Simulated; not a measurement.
# Ionisation energy of 1T-ZrO₂ under honeycomb GeC

1T-ZrO₂ under honeycomb GeC between vacuum on both sides (LDA, 18 × 18 k-points in the plane). The curve is the electrostatic potential energy of an electron, averaged over planes parallel to the surface; zero is the valence edge.

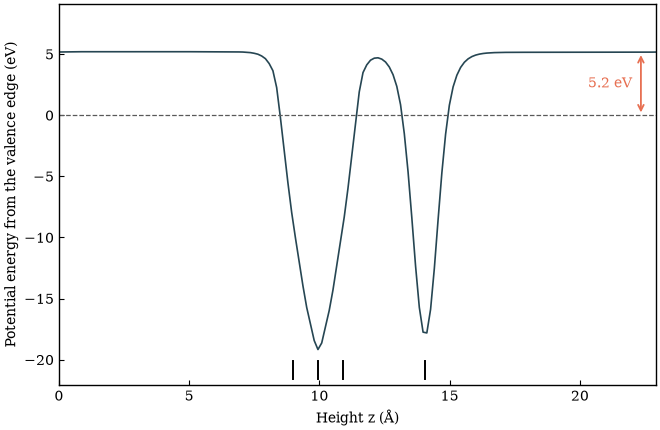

Away from the layers the potential is flat, and its height above the valence edge is the ionisation energy: 5.2 eV on both faces. The ticks at the foot mark the four atomic layers, 5.1 Å from the first to the last. Near the atoms the curve depends on how their cores are smoothed; only its flat parts count here. LDA puts the valence edge too high as a rule, so measured ionisation energies tend to be larger. Both sheets share one cell in the plane, so at least one of them is strained.

Values given without a source come from calculations.

Cost of the run (SCF, bands and DOS, LDA, ZrGeCO2, 5 atoms, k-mesh 18×18×1, cutoff 420 eV): 21 s of wall time on 4 threads of Arm Neoverse V1, shared host.
